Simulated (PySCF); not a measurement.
Run report: C4H8O2S, excited-state calculation

C4H8O2S, SMILES C=C(C)S(C)(=O)=O, computed with TDA PBE/MINI, vertical, gas phase, core orbitals frozen in the response (PySCF 2.14.0).

The run did not end well. The geometry comes from this level: GFN2-xTB.

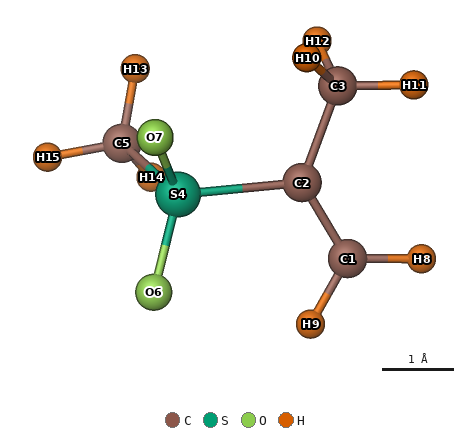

**Figure 1.** The structure as given in the input (ball-and-stick view, seen at a tilt; atoms are numbered from 1 in the order of the input).

Outcome

| quantity | value |
| --- | --- |
| outcome | not converged |
| total energy | −636.616247 hartree |
| HOMO | 30.94 eV |
| LUMO | 34.10 eV |
| dipole moment | 237.34 D |
| hardware | 1 CPU thread, shared host |
| wall time | 25 s |
| peak memory | 0.66 GiB |

Diagnosis

Some settings of this run were drawn to be unusual or wrong. The run did not converge. At least one of its steps failed, so the values that rest on that step are not results.

Input
```
{"job": {"kind": "uv", "xc": "PBE", "basis": "MINI", "nstates": 6, "ntriplets": 5, "tda": true, "scf": {"diis": false, "max_cycle": 88}}, "charge": 0, "multiplicity": 1}
C     -1.417739     1.093948    -0.834121
C     -0.836226     0.217319    -0.043192
C     -1.311204    -1.118623     0.389698
S      0.769627     0.671487     0.659343
C      1.959058    -0.299233    -0.320688
O      1.025096     2.063428     0.407616
O      0.827009     0.209544     2.021007
H     -2.375574     0.919416    -1.297488
H     -0.935302     2.037244    -1.024950
H     -1.102652    -1.229949     1.452254
H     -2.376780    -1.238224     0.208560
H     -0.777936    -1.905994    -0.143065
H      1.830081    -1.346310    -0.082277
H      1.765049    -0.098440    -1.366188
H      2.953079     0.032375    -0.048421
```

The first line tells a small driver script what to run in PySCF; the rest is the geometry in Å.

Command:
```bash
OMP_NUM_THREADS=1 python <driver script> task.json out
```

Output
```
final grid: 121976 points
cycle   1  E = -700.1791406095  dE =  1.915e+00  |g| = 9.898e-01  |ddm| = 6.017e+00
cycle   2  E = -694.9800898817  dE =  5.199e+00  |g| = 3.235e+00  |ddm| = 8.976e+00
cycle   3  E = -689.4654376354  dE =  5.515e+00  |g| = 3.070e+00  |ddm| = 1.213e+01
cycle   4  E = -635.8309605420  dE =  5.363e+01  |g| = 4.214e+00  |ddm| = 2.809e+01
cycle   5  E = -658.1809868264  dE = -2.235e+01  |g| = 2.654e+00  |ddm| = 3.157e+01
cycle   6  E = -636.6023923906  dE =  2.158e+01  |g| = 3.457e+00  |ddm| = 3.267e+01
cycle   7  E = -658.3794118304  dE = -2.178e+01  |g| = 2.676e+00  |ddm| = 3.269e+01
cycle   8  E = -636.6157556543  dE =  2.176e+01  |g| = 3.450e+00  |ddm| = 3.269e+01
cycle   9  E = -658.3865661980  dE = -2.177e+01  |g| = 2.677e+00  |ddm| = 3.269e+01
cycle  10  E = -636.6162267740  dE =  2.177e+01  |g| = 3.450e+00  |ddm| = 3.269e+01
[... 68 cycles left out ...]
cycle  79  E = -658.3868684762  dE = -2.177e+01  |g| = 2.677e+00  |ddm| = 3.269e+01
cycle  80  E = -636.6162467254  dE =  2.177e+01  |g| = 3.450e+00  |ddm| = 3.269e+01
cycle  81  E = -658.3868684762  dE = -2.177e+01  |g| = 2.677e+00  |ddm| = 3.269e+01
cycle  82  E = -636.6162467254  dE =  2.177e+01  |g| = 3.450e+00  |ddm| = 3.269e+01
cycle  83  E = -658.3868684762  dE = -2.177e+01  |g| = 2.677e+00  |ddm| = 3.269e+01
cycle  84  E = -636.6162467254  dE =  2.177e+01  |g| = 3.450e+00  |ddm| = 3.269e+01
cycle  85  E = -658.3868684762  dE = -2.177e+01  |g| = 2.677e+00  |ddm| = 3.269e+01
cycle  86  E = -636.6162467254  dE =  2.177e+01  |g| = 3.450e+00  |ddm| = 3.269e+01
cycle  87  E = -658.3868684762  dE = -2.177e+01  |g| = 2.677e+00  |ddm| = 3.269e+01
cycle  88  E = -636.6162467254  dE =  2.177e+01  |g| = 3.450e+00  |ddm| = 3.269e+01
SCF not converged, last energy = -636.6162467254
```

Hardware used: one thread of Arm Neoverse V2. The machine was shared with other jobs.
